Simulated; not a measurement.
**Abstraction of F: InHF2 + GeF3 → InHF + GeF4**

Species: InHF2 `[F][InH][F]`, singlet; GeF3 `[F][Ge]([F])[F]`, doublet; InHF `[F][InH]`, doublet; GeF4 `[F][Ge]([F])([F])[F]`, singlet. A radical takes F: the energy is the difference in strength between the In–F bond broken and the Ge–F bond made.

Shapes, held fixed at every level: PBE0-D4/def2-TZVP. Programs: an electronic-structure code. The zero-point and thermal change to 298 K, harmonic and unscaled (PBE0-D4/def2-TZVP), is -1.2 kJ/mol.

```csv
level,kind,ΔH(298 K) (kJ/mol),less CCSD(T)/def2-TZVPP,core time (sum over the molecules)
HF/def2-TZVPP,Hartree–Fock,-84.4,-4.8,–
PBE-D4/def2-TZVPP,GGA,-50.6,+29.0,15 s
r2SCAN-D4/def2-TZVPP,meta-GGA,-64.0,+15.6,30 s
r2SCAN0-D4/def2-TZVPP,global hybrid,-73.7,+5.9,31 s
B2PLYP/def2-TZVPP,double hybrid,-66.6,+13.0,29 s
CCSD/def2-TZVPP,coupled cluster or CI,-82.7,-3.1,–
CCSD(T)/def2-TZVPP,coupled cluster or CI,-79.6,0.0,2.4 min
```

The highest level, CCSD(T)/def2-TZVPP, gives ΔH(298 K) = -79.6 kJ/mol; the levels span -84.4 to -50.6. The column of differences is taken from that level and isn't an error. No measured value is set beside it here. Open shells run unrestricted unless RO is named. For atoms past krypton def2 sets carry core potentials with scalar relativity. Relativity is left out for Ge unless named. Correlated rows may include outer-core shells of Ge, In, which these sets cover unevenly. Core time is wall time times threads, on shared x86 and Arm servers, and rough.

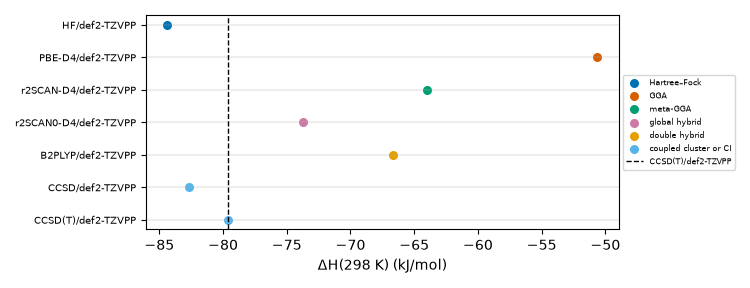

The values of the table, level by level.

Run times: 24 timed runs behind this (inputs of 3 to 5 atoms) needed 0.7 to 47 s of wall time each (median 4.1 s), on 2 to 4 threads of Intel Xeon 6975P-C (where recorded). Among them: PBE-D4/def2-TZVPP single point (4 runs), 0.7 to 2.3 s each; PBE0-D4/def2-TZVP vibrational analysis (4 runs), 7 to 33 s each. The times give a sense of scale, and aren't a controlled comparison. Some hosts were shared, and the program was a development build.
